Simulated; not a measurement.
# Lu2ReP: one candidate of a structure search, part 2 of 4

Aim: relax a trial structure of Lu2ReP and see where it ends, then test the end with a random kick.

DFT PBE, scalar-relativistic, plane waves, PAW. The steps go on from the part before.

### Step 3. Coarse relaxation

File input.yaml:

```yaml
crystal:
  lattice:
    - [4.11155267, 0.0, 0.0]
    - [0.0, 4.11155267, 0.0]
    - [0.0, 0.0, 4.02238632]
  atoms:
    - { symbol: Lu, position: [0.0, 0.5, 0.5] }
    - { symbol: Lu, position: [0.5, 0.0, 0.5] }
    - { symbol: Re, position: [0.5, 0.5, 0.0] }
    - { symbol: P, position: [0.0, 0.0, 0.0] }
basis:
  ecutwfc: 420
kpoints:
  mp_grid: { grid: [4, 4, 4] }
hamiltonian:
  xc: pbe
scf:
  occupations: { method: gaussian, width: 0.1 }
  lower_state_search: "off"
output:
  forces: true
  stress: true
  eigenvalues: true
relax:
  adjacent_minimum: "off"
  f_tol: 0.04
  max_steps: 70
  cell: { stress_tol: 0.4 }
```

Launch:

```bash
> dft run input.yaml --threads 1 --pin off --max-ram 2560MiB --backend cpu --events-out ev --progress --plain --runs-dir out
```

What it wrote:

```text
Warning: RAYON_NUM_THREADS=1 ignored (pool sized by the plan → 1); use --threads N
Engine: dft, aarch64-unknown-linux-gnu
Pseudopotentials: kind: paw
Pseudopotential: Lu, paw, valence charge 25, recommended cutoff 420 eV (normal), Lu.paw
Pseudopotential: Re, paw, valence charge 15, recommended cutoff 420 eV (normal), Re.paw
Pseudopotential: P, paw, valence charge 5, recommended cutoff 420 eV (normal), P.paw
Functional definition: PBE
  parameter kappa = 0.804
  parameter beta = 0.06672455060314922
  exchange = pbe_x(kappa = kappa, mu = beta*pi^2/3)
  correlation = pbe_c(beta = beta)
Crystal: 4 atoms, lattice volume = 67.998 Å³
Basis set: ecut = 420 eV, 1341 PW (Γ), exchange–correlation on 60×60×54 points (8 copies of the dense FFT grid, shifted against one another)
Bands: 42, of which v1, the nominal top of the filled ones, is band 35 counted from 1 (34 counted from 0)
Symmetry: 16 space group operations
Space group: P4/mmm (ITA 123), of the structure as read, at distance tolerance 4.1e-5 Å
k-points: 18 of 64
Non-local potential: Lu, projectors of the file, l = 0: 3, l = 1: 2, l = 2: 2, l = 3: 3
Non-local potential: Re, projectors of the file, l = 0: 3, l = 1: 2, l = 2: 2, l = 3: 1
Non-local potential: P, projectors of the file, l = 0: 2, l = 1: 2, l = 2: 2
PAW form: soft (Blöchl's): semilocal exchange-correlation on the pseudo side does not see the compensation charge
PAW one-centre angular grid: Lu, 590 points (default); XC on 64 Gauss nodes
PAW one-centre angular grid: Re, 590 points (default); XC on 64 Gauss nodes
PAW one-centre angular grid: P, 110 points (default); XC on 64 Gauss nodes
Initial density: superposition of atomic densities (neutral atoms: chi_scale 0, normalization atom), corrected by the library's trained network
Initial wavefunctions: pseudopotential atomic-orbital guess
Functional: x = pbe(κ = 0.804, μ = 0.2195149727645171), c = pbe(β = 0.06672455060314922)
SCF iter   1: F=—  HF=-41088.875483 eV  |F-HF|=—  |Δ(HF+E_count)|=         —  Δρ=9.35e-3  dr2=5.60e-2  ethr=1.77e-3  ⟨swp⟩=6.6  Hψ=3365  notcnv=0
preconditioner: auto → Resta (q_TF=auto, 2.742 Å⁻¹)  ε∞=10.1  [insulator: Δε(μ)=0.115 eV  Ē_g=11.391 eV  σ=0.100 eV  W_gap=0.55  n_scr=26 (ndim 8)  ℏωp=34.3 eV  f_vac=0.000  D(μ)=2.55/eV (n_scr^D=18)  ε∞_Penn≈10.1]
SCF iter   2: F=—  HF=-41088.861242 eV  |F-HF|=—  |Δ(HF+E_count)|=   1.42e-2  Δρ=5.23e-3  dr2=1.81e-2  ethr=8.00e-5  ⟨swp⟩=2.1  Hψ=1540  notcnv=0
SCF iter   3: F=—  HF=-41088.862755 eV  |F-HF|=—  |Δ(HF+E_count)|=   1.51e-3  Δρ=2.83e-3  dr2=4.47e-3  ethr=2.59e-5  ⟨swp⟩=3.1  Hψ=1781  notcnv=0
SCF iter   4: F=—  HF=-41088.856961 eV  |F-HF|=—  |Δ(HF+E_count)|=   5.79e-3  Δρ=7.72e-4  dr2=2.44e-4  ethr=6.39e-6  ⟨swp⟩=3.0  Hψ=1860  notcnv=0  defer=6
SCF iter   5: F=—  HF=-41088.856980 eV  |F-HF|=—  |Δ(HF+E_count)|=   1.92e-5  Δρ=2.43e-4  dr2=3.84e-5  ethr=3.49e-7  ⟨swp⟩=2.0  Hψ=1390  notcnv=0  defer=10
SCF iter   6: F=—  HF=-41088.856992 eV  |F-HF|=—  |Δ(HF+E_count)|=   1.19e-5  Δρ=5.53e-5  dr2=8.64e-7  ethr=5.49e-8  ⟨swp⟩=2.0  Hψ=1310  notcnv=0  defer=10
SCF iter   7: F=—  HF=-41088.856993 eV  |F-HF|=—  |Δ(HF+E_count)|=   1.32e-6  Δρ=2.95e-5  dr2=3.15e-7  ethr=1.43e-10  ⟨swp⟩=13.9  Hψ=5185  notcnv=0
SCF iter   8: F=-41088.856993 eV  HF=-41088.856993 eV  |F-HF|=3.68e-8  |Δ(HF+E_count)|=   5.00e-8  Δρ=9.36e-6  dr2=2.93e-8  ethr=1.43e-10  ⟨swp⟩=5.3  Hψ=4467  notcnv=0
SCF 1 converged in 8 iterations: F = -41088.856993 eV  dr2 = 2.93e-8
relax step   1: F+E_penalty+E_count = -41088.85699297 eV  Δ(F+E_penalty+E_count) = +0.000e0 eV  max|allowed force component| = 5.877e-29 eV/Å  Δτ_max = 0.0000 Å  P = +11.637 GPa  Ω = 67.998 Å³  (8 SCF iters, dr2 threshold 1.00e-7 eV, accepted)
Crystal: 4 atoms, lattice volume = 74.040 Å³
Basis set: ecut = 420 eV, 1445 PW (Γ), exchange–correlation on 60×60×54 points (8 copies of the dense FFT grid, shifted against one another)
Initial density: handed on by an earlier stage of this run
Initial wavefunctions: those handed on with the density
iter 1 solved again at ethr=3.29e-4 eV; its pass at ethr=3.10e-3 eV (dr2=2.30e-1 eV) is discarded
SCF iter   1: F=—  HF=-41089.432971 eV  |F-HF|=—  |Δ(HF+E_count)|=         —  Δρ=1.33e-2  dr2=2.30e-1  ethr=3.29e-4  ⟨swp⟩=2.1  Hψ=5653  notcnv=0
preconditioner: auto → Resta (q_TF=auto, 2.703 Å⁻¹)  ε∞=9.7  [insulator: Δε(μ)=0.101 eV  Ē_g=11.165 eV  σ=0.100 eV  W_gap=0.51  n_scr=26 (ndim 8)  ℏωp=32.9 eV  f_vac=0.000  D(μ)=1.73/eV (n_scr^D=6)  ε∞_Penn≈9.7]
SCF iter   2: F=—  HF=-41089.392098 eV  |F-HF|=—  |Δ(HF+E_count)|=   4.09e-2  Δρ=6.21e-3  dr2=6.46e-2  ethr=3.28e-4  ⟨swp⟩=2.6  Hψ=1259  notcnv=0
preconditioner: auto → Kerker (q_TF=auto, 2.703 Å⁻¹)  [metal: Δε(μ)=0.050 eV  Ē_g=11.098 eV  σ=0.100 eV  W_gap=0.26  n_scr=26 (ndim 8)  ℏωp=32.9 eV  f_vac=0.000  D(μ)=2.17/eV (n_scr^D=18)]
SCF iter   3: F=—  HF=-41089.388477 eV  |F-HF|=—  |Δ(HF+E_count)|=   3.62e-3  Δρ=3.45e-3  dr2=6.59e-3  ethr=9.23e-5  ⟨swp⟩=3.7  Hψ=1981  notcnv=0  defer=14
SCF iter   4: F=—  HF=-41089.378738 eV  |F-HF|=—  |Δ(HF+E_count)|=   9.74e-3  Δρ=1.43e-3  dr2=1.45e-3  ethr=9.41e-6  ⟨swp⟩=4.0  Hψ=2106  notcnv=0  defer=14
SCF iter   5: F=—  HF=-41089.378441 eV  |F-HF|=—  |Δ(HF+E_count)|=   2.97e-4  Δρ=4.93e-4  dr2=3.43e-4  ethr=2.07e-6  ⟨swp⟩=2.7  Hψ=1717  notcnv=0  defer=8
SCF iter   6: F=—  HF=-41089.378376 eV  |F-HF|=—  |Δ(HF+E_count)|=   6.53e-5  Δρ=1.67e-4  dr2=1.81e-5  ethr=4.89e-7  ⟨swp⟩=2.7  Hψ=1360  notcnv=0  defer=8
SCF iter   7: F=—  HF=-41089.378381 eV  |F-HF|=—  |Δ(HF+E_count)|=   4.70e-6  Δρ=5.45e-5  dr2=4.02e-6  ethr=2.58e-8  ⟨swp⟩=2.9  Hψ=1585  notcnv=0  defer=8
SCF iter   8: F=—  HF=-41089.378380 eV  |F-HF|=—  |Δ(HF+E_count)|=   9.59e-7  Δρ=1.01e-5  dr2=7.02e-8  ethr=5.71e-10  ⟨swp⟩=13.3  Hψ=6404  notcnv=0
SCF iter   9: F=-41089.378380 eV  HF=-41089.378380 eV  |F-HF|=2.00e-8  |Δ(HF+E_count)|=   8.66e-9  Δρ=6.89e-6  dr2=2.61e-8  ethr=1.00e-10  ⟨swp⟩=6.3  Hψ=3778  notcnv=0
SCF 2 converged in 9 iterations: F = -41089.378380 eV  dr2 = 2.61e-8
relax step   2: F+E_penalty+E_count = -41089.37837971 eV  Δ(F+E_penalty+E_count) = -5.214e-1 eV  max|allowed force component| = 3.570e-29 eV/Å  Δτ_max = 0.0000 Å  P = +0.567 GPa  Ω = 74.040 Å³  energy of the carried Pulay correction = -2.965e-3 eV  (9 SCF iters, dr2 threshold 4.00e-7 eV, accepted)
Crystal: 4 atoms, lattice volume = 74.851 Å³
Basis set: ecut = 420 eV, 1485 PW (Γ), exchange–correlation on 60×60×54 points (8 copies of the dense FFT grid, shifted against one another)
iter 1 solved again at ethr=1.00e-4 eV; its pass at ethr=3.10e-3 eV (dr2=7.00e-2 eV) is discarded
SCF iter   1: F=—  HF=-41089.749704 eV  |F-HF|=—  |Δ(HF+E_count)|=         —  Δρ=7.95e-3  dr2=6.91e-2  ethr=1.00e-4  ⟨swp⟩=2.7  Hψ=6542  notcnv=0
preconditioner: auto → Kerker (q_TF=auto, 2.698 Å⁻¹)  [metal: Δε(μ)=0.082 eV  Ē_g=11.098 eV  σ=0.100 eV  W_gap=0.43  n_scr=26 (ndim 8)  ℏωp=32.7 eV  f_vac=0.000  D(μ)=2.08/eV (n_scr^D=18)]
SCF iter   2: F=—  HF=-41089.740037 eV  |F-HF|=—  |Δ(HF+E_count)|=   9.67e-3  Δρ=4.64e-3  dr2=2.54e-2  ethr=9.87e-5  ⟨swp⟩=1.7  Hψ=863  notcnv=0
SCF iter   3: F=—  HF=-41089.736014 eV  |F-HF|=—  |Δ(HF+E_count)|=   4.02e-3  Δρ=1.12e-3  dr2=1.44e-3  ethr=3.63e-5  ⟨swp⟩=3.2  Hψ=1671  notcnv=0
SCF iter   4: F=—  HF=-41089.736097 eV  |F-HF|=—  |Δ(HF+E_count)|=   8.32e-5  Δρ=7.82e-4  dr2=3.99e-4  ethr=2.06e-6  ⟨swp⟩=3.0  Hψ=1977  notcnv=0
SCF iter   5: F=—  HF=-41089.735685 eV  |F-HF|=—  |Δ(HF+E_count)|=   4.13e-4  Δρ=2.81e-4  dr2=1.28e-4  ethr=5.70e-7  ⟨swp⟩=4.0  Hψ=2109  notcnv=0
SCF iter   6: F=—  HF=-41089.735664 eV  |F-HF|=—  |Δ(HF+E_count)|=   2.06e-5  Δρ=1.17e-4  dr2=1.57e-5  ethr=1.83e-7  ⟨swp⟩=3.8  Hψ=1947  notcnv=0  defer=1
SCF iter   7: F=—  HF=-41089.735661 eV  |F-HF|=—  |Δ(HF+E_count)|=   2.73e-6  Δρ=3.54e-5  dr2=1.13e-6  ethr=2.24e-8  ⟨swp⟩=3.1  Hψ=1880  notcnv=0  defer=1
SCF iter   8: F=-41089.735661 eV  HF=-41089.735661 eV  |F-HF|=2.73e-8  |Δ(HF+E_count)|=   1.27e-7  Δρ=8.13e-6  dr2=5.59e-8  ethr=5.71e-10  ⟨swp⟩=12.1  Hψ=5414  notcnv=0
SCF 3 converged in 8 iterations: F = -41089.735661 eV  dr2 = 5.59e-8
relax step   3: F+E_penalty+E_count = -41089.73566120 eV  Δ(F+E_penalty+E_count) = -3.573e-1 eV  max|allowed force component| = 2.800e-29 eV/Å  Δτ_max = 0.0000 Å  P = +0.429 GPa  Ω = 74.851 Å³  energy of the carried Pulay correction = -3.244e-3 eV  (8 SCF iters, dr2 threshold 4.00e-7 eV, accepted)
[... 12 lines left out ...]
relax step   4: F+E_penalty+E_count = -41089.91284450 eV  Δ(F+E_penalty+E_count) = -1.772e-1 eV  max|allowed force component| = 9.664e-30 eV/Å  Δτ_max = 0.0000 Å  P = +1.144 GPa  Ω = 75.073 Å³  energy of the carried Pulay correction = -3.242e-3 eV  (7 SCF iters, dr2 threshold 4.00e-7 eV, accepted)
[... 12 lines left out ...]
relax step   5: F+E_penalty+E_count = -41089.92569417 eV  Δ(F+E_penalty+E_count) = -1.285e-2 eV  max|allowed force component| = 3.455e-28 eV/Å  Δτ_max = 0.0000 Å  P = +0.413 GPa  Ω = 75.748 Å³  energy of the carried Pulay correction = -3.521e-3 eV  (7 SCF iters, dr2 threshold 4.00e-7 eV, accepted)
[... 12 lines left out ...]
relax step   6: F+E_penalty+E_count = -41089.92656327 eV  Δ(F+E_penalty+E_count) = -8.691e-4 eV  max|allowed force component| = 7.356e-29 eV/Å  Δτ_max = 0.0000 Å  P = +0.059 GPa  Ω = 75.936 Å³  energy of the carried Pulay correction = -3.616e-3 eV  (6 SCF iters, dr2 threshold 4.00e-7 eV, accepted)
[... 11 lines left out ...]
relax step   7: F+E_penalty+E_count = -41089.94249376 eV  Δ(F+E_penalty+E_count) = -1.593e-2 eV  max|allowed force component| = 5.976e-29 eV/Å  Δτ_max = 0.0000 Å  P = +0.329 GPa  Ω = 75.936 Å³  stress off target by 4.50e-1 GPa  SCF on the basis re-selected at this cell (its energy is not comparable with the rows above)  (6 SCF iters)
[... 12 lines left out ...]
relax step   8: F+E_penalty+E_count = -41089.94286876 eV  Δ(F+E_penalty+E_count) = -3.750e-4 eV  max|allowed force component| = 3.242e-28 eV/Å  Δτ_max = 0.0000 Å  P = +0.018 GPa  Ω = 76.179 Å³  energy of the carried Pulay correction = -1.138e-4 eV  (6 SCF iters, dr2 threshold 4.00e-7 eV, accepted)
iter 1 solved again at ethr=2.89e-7 eV; its pass at ethr=3.10e-3 eV (dr2=2.02e-4 eV) is discarded
SCF iter   1: F=—  HF=-41089.942954 eV  |F-HF|=—  |Δ(HF+E_count)|=         —  Δρ=2.72e-5  dr2=2.82e-8  ethr=2.89e-7  ⟨swp⟩=4.9  Hψ=6292  notcnv=0
eigensolver tolerance schedule: the retry pair's looser diagonalisation over-reported the residual by 7180.51 of it (diagonalisation noise at 2.03 of the residual, at the tolerance the schedule requests for it); recorded, not acted on — ethr = c·dr2/N_el stays at c = 1.0e-1
preconditioner: auto → Kerker (q_TF=auto, 2.690 Å⁻¹)  [metal: Δε(μ)=0.042 eV  Ē_g=11.065 eV  σ=0.100 eV  W_gap=0.23  n_scr=26 (ndim 8)  ℏωp=32.4 eV  f_vac=0.000  D(μ)=3.00/eV (n_scr^D=26)]
SCF iter   2: F=—  HF=-41089.942994 eV  |F-HF|=—  |Δ(HF+E_count)|=   4.02e-5  Δρ=1.48e-5  dr2=1.91e-8  ethr=4.03e-11  ⟨swp⟩=4.6  Hψ=2623  notcnv=0
SCF iter   3: F=—  HF=-41089.942995 eV  |F-HF|=—  |Δ(HF+E_count)|=   3.17e-7  Δρ=7.62e-6  dr2=4.01e-9  ethr=2.73e-11  ⟨swp⟩=2.9  Hψ=1634  notcnv=0
iter 4 did not close the SCF: its close was put off for the readings that it lacked (scf_convergence_deferred on its scf_iter line)
SCF iter   4: F=-41089.942995 eV  HF=-41089.942995 eV  |F-HF|=3.90e-9  |Δ(HF+E_count)|=   1.17e-7  Δρ=1.57e-6  dr2=7.55e-10  ethr=5.72e-12  ⟨swp⟩=2.2  Hψ=1362  notcnv=0
iter 5 did not close the SCF: its close was put off for the readings that it lacked (scf_convergence_deferred on its scf_iter line)
SCF iter   5: F=-41089.942995 eV  HF=-41089.942995 eV  |F-HF|=5.46e-10  |Δ(HF+E_count)|=   3.91e-9  Δρ=6.76e-7  dr2=2.32e-10  ethr=1.08e-12  ⟨swp⟩=2.1  Hψ=1352  notcnv=0
SCF iter   6: F=-41089.942995 eV  HF=-41089.942995 eV  |F-HF|=1.46e-11  |Δ(HF+E_count)|=  6.84e-10  Δρ=1.65e-7  dr2=2.31e-11  ethr=1.00e-12  ⟨swp⟩=5.4  Hψ=3762  notcnv=0
SCF 9 converged in 6 iterations: F = -41089.942995 eV  dr2 = 2.31e-11
relax step   9: F+E_penalty+E_count = -41089.94299490 eV  Δ(F+E_penalty+E_count) = -1.261e-4 eV  max|allowed force component| = 1.270e-28 eV/Å  Δτ_max = 0.0000 Å  P = +0.018 GPa  Ω = 76.179 Å³  stress off target by 2.43e-2 GPa  SCF on the basis re-selected at this cell (its energy is not comparable with the rows above)  (6 SCF iters)
basis re-selected at this cell: Δ(F+E_penalty+E_count) = -1.261e-4 eV, ΔP = -0.000 GPa vs the last step (what re-selecting the basis moved, of the pressure what is left beyond the Pulay correction that the steps carried, after the strain that the cell walked since its last selection, with what the two solves' SCF thresholds leave and, on support functions, any second-order correction that the steps lacked; it is no measure of the basis error at this ecutwfc). This SCF's stress stands 2.43e-2 GPa from its target on what of the cell is left free (relax.cell.stress_tol is 4.00e-1 GPa) and its largest allowed force component is 1.27e-28 eV/Å (relax.f_tol is 4.00e-2 eV/Å): within both
SCF converged after 6 iterations
Free energy (F): -41089.942995 eV
Harris-Foulkes:  -41089.942995 eV  (|F-HF|=1.46e-11)
Internal energy: -41089.927994 eV  (E = F + TS)
E sigma→0 (E₀):  -41089.935494 eV
Entropy (-TS):   -0.015001 eV (-3.750 meV/atom)
Fermi energy:    17.207133 eV
--- Per-component energies (eV) ---
  E_band       = 83.594868
  E_kinetic    = 1455.534445
  E_local      = -14163.709034  (includes V_loc(G=0)·N_el)
  E_nonlocal   = 1236.938968
  E_hartree    = 5944.041195
  E_xc         = -904.264868
  E_vxc        = -885.036899  (∫ρ·V_xc dr)
  E_paw        = -23977.758614  (= ΣΔE_a)
  E_vpaw       = 551.784522  (= ΣTr[D̂ρ^β])
  E_aug_tail   = -0.000001  (compensation charges beyond the density's cutoff)
  E_ewald      = -10680.710085
  E_smearing   = -0.015001  (= −TS)
  E_closure    = 0.000000  (closes the sum)
  Σ components = -41089.942995   (vs F -41089.942995, Δ=0.00e0)
--- Forces (eV/Å), atoms counted from 1 ---
  atom   1  Lu     0.00000000     0.00000000     0.00000000
  atom   2  Lu     0.00000000     0.00000000     0.00000000
  atom   3  Re     0.00000000     0.00000000     0.00000000
  atom   4  P     -0.00000000    -0.00000000     0.00000000
  max |Σ_I F_I| component: 4.26e-28 eV/Å
--- Stress (GPa, compression-positive) ---
        0.024260       0.000000       0.000000
        0.000000       0.024260       0.000000
        0.000000       0.000000       0.005385
  P = ⅓ Tr σ = 0.0180 GPa (0.180 kbar)
--- Band table (eV; the first three rows and the last of 18) ---
  k-point 0: bands = ["-61.8381", "-38.2761", "-38.2353", "-23.7787", "-23.7736", "-23.7736", "-9.2630", "-9.2630", "-8.9177", "-8.8304", "-8.8198", "-8.8198", "5.7132", "11.8923", "12.8158", "12.8158", "12.8198", "12.8907", "12.8907", "12.8919", "12.8977", "12.8977", "12.9268", "12.9445", "12.9512", "12.9512", "12.9674", "12.9924", "14.1806", "14.6681", "14.7807", "14.8532", "14.8532", "15.7300", "15.7300", "17.0643", "18.9761", "20.3565", "20.4871", "20.9261", "20.9261", "22.4305"]
  k-point 1: bands = ["-61.8375", "-38.2726", "-38.2315", "-23.7998", "-23.7698", "-23.7698", "-9.2545", "-9.2545", "-9.0594", "-8.9460", "-8.8187", "-8.8187", "6.3830", "12.5109", "12.8434", "12.8488", "12.8488", "12.8721", "12.8826", "12.8826", "12.8976", "12.8997", "12.8997", "12.9648", "12.9659", "12.9659", "12.9701", "13.1555", "13.6956", "14.1156", "14.1156", "15.1648", "15.3953", "15.9889", "16.0320", "16.0320", "19.3373", "20.7581", "20.7581", "21.0003", "21.3575", "21.9687"]
  k-point 2: bands = ["-61.8370", "-38.2692", "-38.2277", "-23.8208", "-23.7660", "-23.7660", "-9.2463", "-9.2463", "-9.1963", "-9.0588", "-8.8173", "-8.8173", "7.3436", "11.3719", "12.8067", "12.8622", "12.8735", "12.8735", "12.8811", "12.8841", "12.8987", "12.8987", "12.9363", "12.9363", "12.9523", "12.9622", "12.9831", "12.9831", "13.5362", "13.5362", "15.2582", "16.2556", "16.2556", "16.2775", "16.4828", "16.5973", "17.7333", "18.9912", "19.5411", "19.5411", "23.1262", "23.2896"]
  k-point 17: bands = ["-61.8370", "-38.2480", "-38.2480", "-23.8295", "-23.7696", "-23.7696", "-9.3763", "-9.1661", "-9.0954", "-9.0954", "-8.8703", "-8.6983", "6.9025", "12.7465", "12.8056", "12.8056", "12.8497", "12.9005", "12.9132", "12.9132", "12.9343", "12.9345", "12.9345", "12.9436", "12.9611", "12.9776", "12.9942", "13.6408", "13.8208", "13.9504", "13.9504", "14.6852", "14.6852", "15.7243", "17.0209", "18.3606", "18.3606", "18.5272", "18.8078", "20.3355", "22.7232", "22.7232"]
--- Relaxed structure (7 steps of the walk, 7 accepted, 2 SCFs on fresh bases) ---
  F+E_penalty+E_count = -41089.94299490 eV   max|allowed force component| = 1.270e-28 eV/Å   (the final SCF, on the basis selected at the relaxed cell)
  cell:  # Å, volume = 76.1788 Å³
    - [4.642218663860793, -2.0370599534103542e-33, 0.0]
    - [-2.0370599534103542e-33, 4.642218663860793, 0.0]
    - [0.0, 0.0, 3.5349473501754898]
  atoms:
    - { symbol: Lu, position: [-2.573674958200702e-35, 0.49999999999999994, 0.4999999999999999] }
    - { symbol: Lu, position: [0.49999999999999994, 2.7903874241322712e-36, 0.4999999999999999] }
    - { symbol: Re, position: [0.49999999999999994, 0.49999999999999994, 0.0] }
    - { symbol: P, position: [1.4906844292444409e-35, -5.763751072797838e-36, 0.0] }
```

Run time: 35 s. Hardware: 1 thread of Arm Neoverse V2, shared host; peak memory 0.38 GiB.

The steps of the relaxation:

| step | E - E(step 1) (eV/cell) | largest force component (eV/Å) | pressure (GPa) | volume (Å³) |
| --- | --- | --- | --- | --- |
| 1 | 0.0000 | 0.0000 | 11.64 | 68.00 |
| 2 | -0.5214 | 0.0000 | 0.57 | 74.04 |
| 3 | -0.8787 | 0.0000 | 0.43 | 74.85 |
| 4 | -1.0559 | 0.0000 | 1.14 | 75.07 |
| 5 | -1.0687 | 0.0000 | 0.41 | 75.75 |
| 6 | -1.0696 | 0.0000 | 0.06 | 75.94 |
| 7 | -1.0855 | 0.0000 | 0.33 | 75.94 |
| 8 | -1.0859 | 0.0000 | 0.02 | 76.18 |
| 9 | -1.0860 | 0.0000 | 0.02 | 76.18 |

Step 1 is the start. Steps 7, 9 each repeat the geometry before them on a plane-wave basis chosen anew, so the energy can jump there without any move.

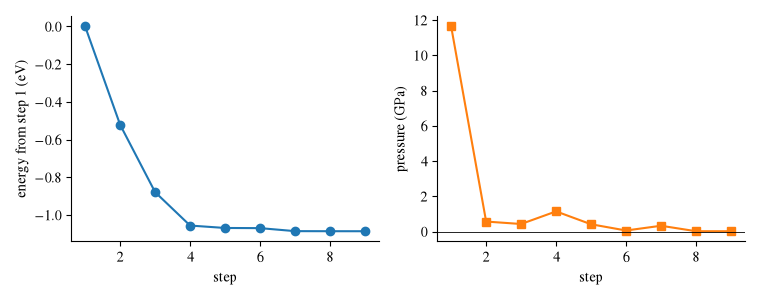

Energy and pressure along the relaxation.

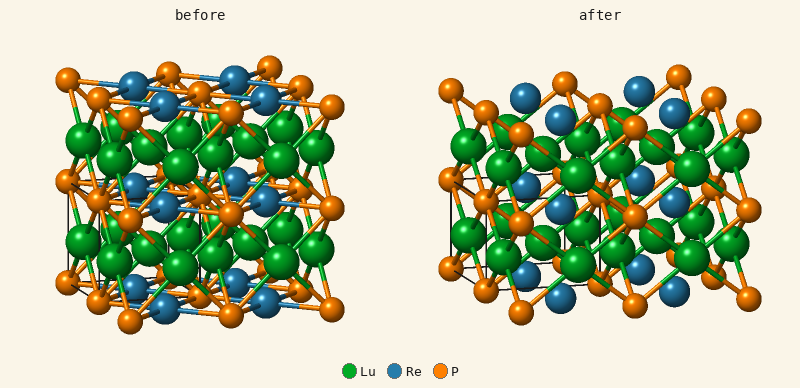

The structure before (left) and after (right) the relaxation, drawn at the same scale.

|  | before | after | change |
| --- | --- | --- | --- |
| a (Å) | 4.112 | 4.642 | +12.9 % |
| b (Å) | 4.112 | 4.642 | +12.9 % |
| c (Å) | 4.022 | 3.535 | -12.1 % |
| volume (Å³/atom) | 17.00 | 19.04 | +12.0 % |
| shortest distance (Å) | 2.876 | 2.917 | +1.4 % |
| space group (0.01 Å) | P4/mmm | P4/mmm | same |

Forces and stress were held to the start's 16 operations: a distortion of lower symmetry was not tested.

### Step 4. Coarse relaxation, continued

The end of the coarse run is made exact in the group found at a tolerance of 0.06 Å and reduced to its primitive cell.

Edit input.yaml of step 3 so:

```diff
@@ -2,5 +2,5 @@
   lattice:
-    - [4.11155267, 0.0, 0.0]
-    - [0.0, 4.11155267, 0.0]
-    - [0.0, 0.0, 4.02238632]
+    - [4.6422186639, 0.0, 0.0]
+    - [0.0, 4.6422186639, 0.0]
+    - [0.0, 0.0, 3.5349473502]
   atoms:
@@ -13,3 +13,3 @@
 kpoints:
-  mp_grid: { grid: [4, 4, 4] }
+  mp_grid: { grid: [4, 4, 6] }
 hamiltonian:
```

Launch:

```bash
> dft run input.yaml --threads 1 --pin off --max-ram 2560MiB --backend cpu --events-out ev --progress --plain --runs-dir out
```

What it wrote (excerpt; [...] marks lines left out):

```text
[...]
relax step   2: F+E_penalty+E_count = -41089.99048434 eV  Δ(F+E_penalty+E_count) = -2.976e-9 eV  max|allowed force component| = 4.271e-28 eV/Å  Δτ_max = 0.0000 Å  P = -0.143 GPa  Ω = 76.179 Å³  stress off target by 2.90e-1 GPa  SCF on the basis re-selected at this cell (its energy is not [...]
SCF converged after 6 iterations
Free energy (F): -41089.990484 eV
[...]
E sigma→0 (E₀):  -41089.985852 eV
[...]
  F+E_penalty+E_count = -41089.99048434 eV   max|allowed force component| = 4.271e-28 eV/Å   (the final SCF, on the basis selected at the relaxed cell)
  cell:  # Å, volume = 76.1788 Å³
    - [4.6422186639, 0.0, 0.0]
    - [0.0, 4.6422186639, 0.0]
    - [0.0, 0.0, 3.5349473502]
  atoms:
    - { symbol: Lu, position: [0.0, 0.5, 0.5000000000000001] }
    - { symbol: Lu, position: [0.5, 0.0, 0.5000000000000001] }
    - { symbol: Re, position: [0.5, 0.5, 0.0] }
    - { symbol: P, position: [0.0, 0.0, 0.0] }
```

Run time: 9.4 s. Hardware: 1 thread of Arm Neoverse V2, shared host; peak memory 0.39 GiB.

(Continued in part 3 of 4.)
